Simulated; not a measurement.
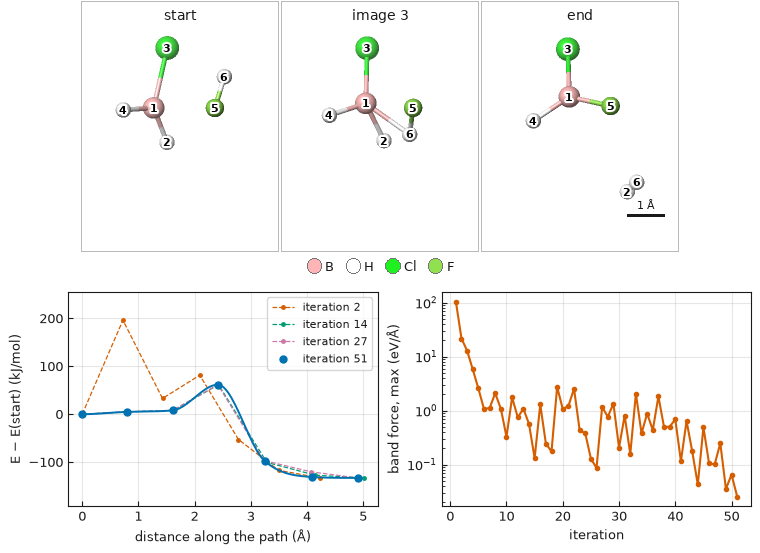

A nudged-elastic-band calculation for BH3ClF. Images are numbered from 0 (start) to 6 (end). The plot follows the band through its iterations. The picture is a ball-and-stick view, seen at a tilt.

Computed with RKS B3LYP/def2-SVP. Set-up: 5 movable images; climbing image; force threshold 0.03 eV/Å; iteration limit 60; spring constant 20.0 eV/Å²; starting path through a guess of the saddle point.

**How did the profile develop, and is the result final?**

The run is converged, with reservations. The band converged in 51 iterations. The largest component of the band force went from 100 to 0.026 eV/Å. The climbing image converged on the top of the path. Its curvatures weren't checked. The first iteration put the highest image at 1297.5 kJ/mol. The energy climbs by 61.5 kJ/mol to image 3 and then falls by 194.5 kJ/mol, so the end point sits at −133.0 kJ/mol.

Cost: 6.1 min on 1 thread of Arm Neoverse V1, with other jobs on the host, peak memory 0.12 GiB.
